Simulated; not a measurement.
# BClFH3: the cost of one run

Method: RKS B3LYP-D4/6-31G*.

**1. The structure to begin with**

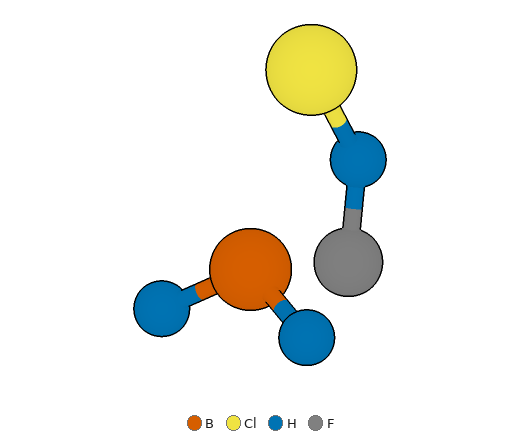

The starting structure, seen from a free direction (boron orange, chlorine yellow, hydrogen blue, fluorine grey).

Coordinates:

```xyz
6

B     0.0000    0.0000    0.0000
Cl    0.0000    0.0000    2.2100
H     1.0305    0.0000   -0.5950
H    -1.0305    0.0000   -0.5950
F     0.0677   -1.5359    0.5108
H     0.0526   -1.1933    1.5499
```

**2. A restrained relaxation towards end A**

Springs on the bonds that form and break draw the guess towards this end; the thresholds are loose.

The input, input.yaml:

```yaml
crystal:
  periodic: [false, false, false]
  atoms:
    - { symbol: B, position_ang: [0.0, 0.0, 0.0] }
    - { symbol: Cl, position_ang: [0.0, 0.0, 2.21] }
    - { symbol: H, position_ang: [1.0305, 0.0, -0.595] }
    - { symbol: H, position_ang: [-1.0305, 0.0, -0.595] }
    - { symbol: F, position_ang: [0.0677, -1.5359, 0.5108] }
    - { symbol: H, position_ang: [0.0526, -1.1933, 1.5499] }
basis:
  gaussian: { orbitals: "6-31G*" }
hamiltonian:
  xc: b3lyp
  dispersion: d4
relax:
  f_tol: 0.15
  max_steps: 25
  restrain:
    - { distance: [0, 4], at: 2.52, k: 30.0 }
    - { distance: [5, 1], at: 2.57, k: 30.0 }
    - { distance: [0, 1], at: 1.86, k: 30.0 }
    - { distance: [5, 4], at: 0.92, k: 30.0 }
```

Started as:

```console
$ dft run input.yaml --threads 1 --pin off --max-ram 2048MiB --backend cpu --events-out ev --progress --plain --runs-dir out
```

Q: Estimate wall time and peak memory on 1 thread of Arm Neoverse V1, shared host.

About 15 s, with a peak of 0.12 GiB.
